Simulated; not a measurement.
```sh
dft run in.yaml --threads 2 --pin off --events-out ev --progress --plain --max-ram 4352MiB
```

```yaml
crystal:
  periodic: [false, false, false]
  atoms:
    - {symbol: N, position_ang: [0.938665, -2.591358, 0.856619]}
    - {symbol: C, position_ang: [0.832271, -1.445796, 0.715381]}
    - {symbol: C, position_ang: [0.657262, -0.047739, 0.506917]}
    - {symbol: Al, position_ang: [-0.921247, 0.625538, -0.759072]}
    - {symbol: H, position_ang: [1.559947, 0.390921, 0.068064]}
    - {symbol: H, position_ang: [-0.412112, 2.220807, -0.454608]}
    - {symbol: H, position_ang: [0.471251, 0.461890, 1.458656]}
basis:
  gaussian: {orbitals: "def2-TZVPPD.json"}
total_charge: -1
hamiltonian: {xc: {name: wB97M-V}}
```

Work out the structure from the coordinates.

It has 7 atoms: 2 carbon, 3 hydrogen, 1 aluminium and 1 nitrogen (C2H3AlN(-)). The point group is Cs. Coordination: 1 C linear; 1 C tetrahedral; 1 Al bent.

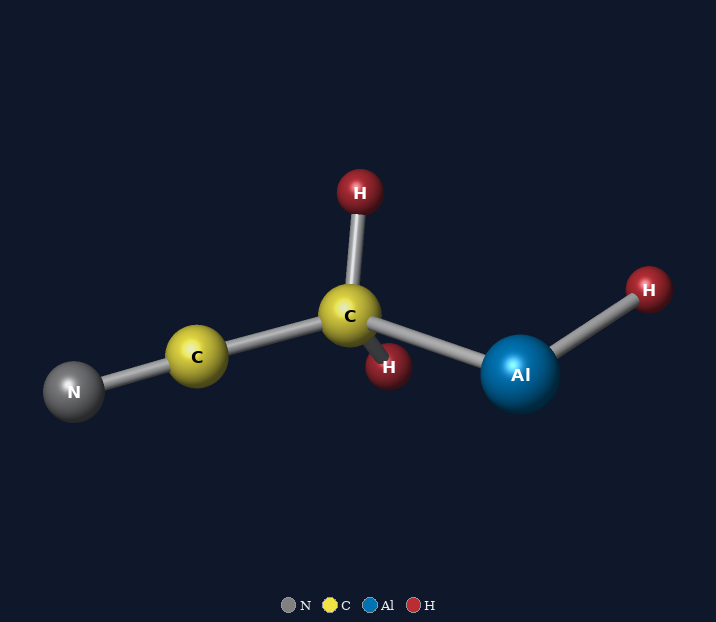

Time and hardware: the wB97M-V/def2-TZVPPD run behind this (7 atoms in its input) took 12 s of wall time on 2 threads of Arm Neoverse V1. The host was shared with other jobs. The program was a development build.
